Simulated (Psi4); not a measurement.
# C4H8O2 (1,3-dioxane) at B2PLYP/6-31G(d) (density fitting for correlation, spherical functions)

What is the energy change on altering one bond length of C4H8O2 (1,3-dioxane) at B2PLYP/6-31G* (density fitting for correlation, spherical functions)? 

Program for the calculation: Psi4 1.11.

2 further runs of the same task are left out: 2 set aside as unsound or not needed.

### 1 The structure to begin with

C4H8O2: 14 atoms, total charge 0, spin state singlet. As SMILES, `C1COCOC1`. The coordinates come from a PBE0-D4/def2-TZVP relaxation. This is one conformer, not always the lowest.

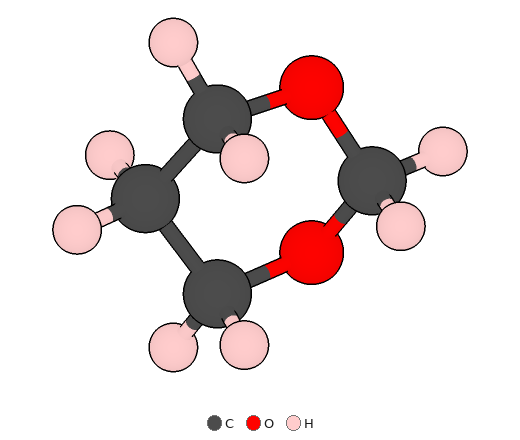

Viewed from a chosen angle; carbon dark grey, oxygen red, hydrogen pink.

### 2 A single-point energy at B2PLYP/6-31G(d) (density fitting for correlation, spherical functions)

Input file c4h8o2.json:

```json
{
  "schema_name": "qcschema_input",
  "schema_version": 1,
  "molecule": {
    "schema_name": "qcschema_molecule",
    "schema_version": 2,
    "symbols": ["C", "C", "O", "C", "O", "C", "H", "H", "H", "H", "H", "H", "H", "H"],
    "geometry": [-2.10562733, 0.53445234, -0.71100945, 0.01816027, 2.41918959, -0.30592776, 2.34399739, 1.38972349, -1.12484058, 2.84906449, -0.88119819, 0.11156943, 1.03791318, -2.73594548, -0.358122, -1.36657434, -1.95495947, 0.50695683, -2.39530345, 0.24968951, -2.73675807, -3.8694599, 1.24379884, 0.10128932, -0.2725741, 4.15626364, -1.37694894, 0.15329458, 2.91781273, 1.711884, 2.97238802, -0.53758929, 2.1707284, 4.64530586, -1.5835716, -0.60801938, -2.68622679, -3.46806318, 0.03992991, -1.32430117, -1.74965962, 2.57928719],
    "molecular_charge": 0,
    "molecular_multiplicity": 1,
    "fix_symmetry": "c1",
    "fix_com": true,
    "fix_orientation": true
  },
  "driver": "energy",
  "model": {
    "method": "b2plyp",
    "basis": "6-31G*"
  },
  "keywords": {
    "puream": true,
    "e_convergence": 1e-09,
    "d_convergence": 1e-08,
    "scf_type": "pk",
    "dft_radial_points": 99,
    "dft_spherical_points": 590,
    "num_frozen_docc": 6
  }
}
```

Run with:

```console
$ psi4 --qcschema c4h8o2.json -n 1 --memory 2200MB
```

stdout:

```text
[...]
  Running in c1 symmetry.
[...]
  Nuclear repulsion =  266.505431739162987
[...]
  Multiplicity = 1
[...]
  Nalpha       = 24
  Nbeta        = 24
[...]
    Number of basis functions: 100
[...]
   @RKS iter   1:  -306.89518977179478   -3.48316e-01   5.47964e-03 DIIS/ADIIS
[...]
   @RKS iter  10:  -307.04466989868246   -2.60343e-11   9.38469e-09 DIIS
[...]
    Orbital Energies [Eh]
    ---------------------
    Doubly Occupied:
       1A    -19.738266     2A    -19.738237     3A    -10.709338
       4A    -10.667539     5A    -10.667535     6A    -10.617358
       7A     -1.223483     8A     -1.149401     9A     -0.910071
      10A     -0.778445    11A     -0.774868    12A     -0.671554
      13A     -0.597594    14A     -0.567561    15A     -0.549518
      16A     -0.529673    17A     -0.515009    18A     -0.474589
      19A     -0.467626    20A     -0.420825    21A     -0.388924
      22A     -0.385316    23A     -0.333948    24A     -0.328420
[...]
  @RKS Final Energy:  -307.04466989868246
   => Energetics <=
    Nuclear Repulsion Energy =            266.5054317391629866
    One-Electron Energy =                -946.2340312557066682
    Two-Electron Energy =                 392.7872756049492864
    DFT Exchange-Correlation Energy =     -20.1033459870880726
    Empirical Dispersion Energy =           0.0000000000000000
    VV10 Nonlocal Energy =                  0.0000000000000000
    Total Energy =                       -307.0446698986824572
[...]
 Multipole Moments:
 ------------------------------------------------------------------------------------
     Multipole            Electronic (a.u.)      Nuclear  (a.u.)        Total (a.u.)
 ------------------------------------------------------------------------------------
 L = 1.  Multiply by 2.5417464519 to convert [e a0] to [Debye]
 Dipole X            :        -21.2396190           20.6485462           -0.5910729
 Dipole Y            :          9.1183361           -8.8361893            0.2821468
 Dipole Z            :         12.8840293          -12.3727739            0.5112554
 Magnitude           :                                                    0.8308767
[...]
```

The result, in JSON:

```text
{
 "driver": "energy",
 "model": {
  "method": "b2plyp",
  "basis": "6-31G*"
 },
 "success": true,
 "return_result": -307.32756522728516,
 "properties": {
  "calcinfo_nbasis": 100,
  "calcinfo_nmo": 100,
  "calcinfo_nalpha": 24,
  "calcinfo_nbeta": 24,
  "calcinfo_natom": 14,
  "nuclear_repulsion_energy": 266.505431739163,
  "return_energy": -307.32756522728516,
  "scf_one_electron_energy": -946.2340312557067,
  "scf_two_electron_energy": 392.7872756049493,
  "scf_xc_energy": -20.103345987088073,
  "scf_dipole_moment": [-0.5910728682126489, 0.28214682880982345, 0.5112554062281021],
  "scf_total_energy": -307.04466989868246,
  "scf_iterations": 10
 }
}
```

Wall time 44 s (1 thread of Intel Xeon Platinum 8259CL at 2.50GHz (Skylake/Cascade Lake), shared host); peak memory 1.1 GiB.

### 3 The distorted shape at the same level

Input file c4h8o2.in:

```
memory 2.2 GB

molecule geom {
  0 1
  C
  C 1 1.517807
  O 2 1.413996 1 110.36877
  C 3 1.394147 2 110.80156 1 -56.64974
  O 4 1.394155 3 113.04005 2 61.42221
  C 5 1.413989 4 110.80164 3 -61.42207
  H 1 1.093319 2 109.44226 3 -66.8595
  H 1 1.094016 7 108.23483 6 -120.52776
  H 2 1.090803 3 106.75007 4 -178.68975
  H 2 1.10222 9 108.10518 3 117.63845
  H 4 1.106653 3 109.3766 2 -60.70052
  H 4 1.089337 11 110.41384 5 -117.8518
  H 6 1.636201 5 106.74979 4 178.68919
  H 6 1.102225 5 109.42986 4 -64.54866
  symmetry c1
}

set globals {
  reference            rks
  puream               true
  e_convergence        1e-09
  d_convergence        1e-08
  scf_type             pk
  dft_radial_points    99
  dft_spherical_points 590
  num_frozen_docc      6
}

energy_value, wavefunction = energy('b2plyp/6-31G*', return_wfn=True)
```

Run with:

```console
$ psi4 -n 1 c4h8o2.in c4h8o2.out
```

c4h8o2.out:

```text
[...]
  Running in c1 symmetry.
[...]
  Nuclear repulsion =  264.366021804656953
[...]
  Multiplicity = 1
[...]
  Nalpha       = 24
  Nbeta        = 24
[...]
    Number of basis functions: 100
[...]
   @RKS iter   1:  -306.80122838430589   -4.68828e-01   5.60516e-03 ADIIS/DIIS
[...]
   @RKS iter  12:  -306.96519698149666   -4.43379e-12   4.85786e-09 DIIS
[...]
    Orbital Energies [Eh]
    ---------------------
    Doubly Occupied:
       1A    -19.749058     2A    -19.745093     3A    -10.717669
       4A    -10.716079     5A    -10.675232     6A    -10.625243
       7A     -1.231854     8A     -1.157247     9A     -0.913725
      10A     -0.782100    11A     -0.768945    12A     -0.675454
      13A     -0.590619    14A     -0.574976    15A     -0.556731
      16A     -0.533008    17A     -0.513985    18A     -0.477421
      19A     -0.445817    20A     -0.420397    21A     -0.396739
      22A     -0.364348    23A     -0.340467    24A     -0.322781
[...]
  @RKS Final Energy:  -306.96519698149666
   => Energetics <=
    Nuclear Repulsion Energy =            264.3660218046569526
    One-Electron Energy =                -941.6643892659577659
    Two-Electron Energy =                 390.3676106198668663
    DFT Exchange-Correlation Energy =     -20.0344401400626957
    Empirical Dispersion Energy =           0.0000000000000000
    VV10 Nonlocal Energy =                  0.0000000000000000
    Total Energy =                       -306.9651969814966606
[...]
 Multipole Moments:
 ------------------------------------------------------------------------------------
     Multipole            Electronic (a.u.)      Nuclear  (a.u.)        Total (a.u.)
 ------------------------------------------------------------------------------------
 L = 1.  Multiply by 2.5417464519 to convert [e a0] to [Debye]
 Dipole X            :          0.6336793           -0.8618670           -0.2281878
 Dipole Y            :         -3.0895170            3.8879267            0.7984096
 Dipole Z            :          1.8455804           -1.6850043            0.1605762
 Magnitude           :                                                    0.8457614
[...]
```

Wall time 56 s (1 thread of Intel Xeon Platinum 8259CL at 2.50GHz (Skylake/Cascade Lake), shared host); peak memory 1.1 GiB.

### 4 Summary of results

At B2PLYP/6-31G* (density fitting for correlation, spherical functions), 6 core orbitals frozen:

| quantity | value |
| --- | --- |
| first shape: total energy | -307.32757 Eh |
| first shape: HOMO energy (SCF part's orbitals) | -8.94 eV |
| first shape: LUMO energy (SCF part's orbitals) | 4.09 eV |
| first shape: HOMO–LUMO gap (SCF part's orbitals) | 13.02 eV |
| distorted shape: total energy | -307.25298 Eh |
| distorted shape: HOMO energy (SCF part's orbitals) | -8.78 eV |
| distorted shape: LUMO energy (SCF part's orbitals) | 1.63 eV |
| distorted shape: HOMO–LUMO gap (SCF part's orbitals) | 10.41 eV |
| energy change with the C6–H13 bond stretched from 1.091 to 1.636 Å | 2.030 eV |

With the C6–H13 bond stretched from 1.091 to 1.636 Å the energy rises by 2.03 eV (47 kcal/mol). The first shape isn't relaxed at this level, so the change isn't measured from a minimum.
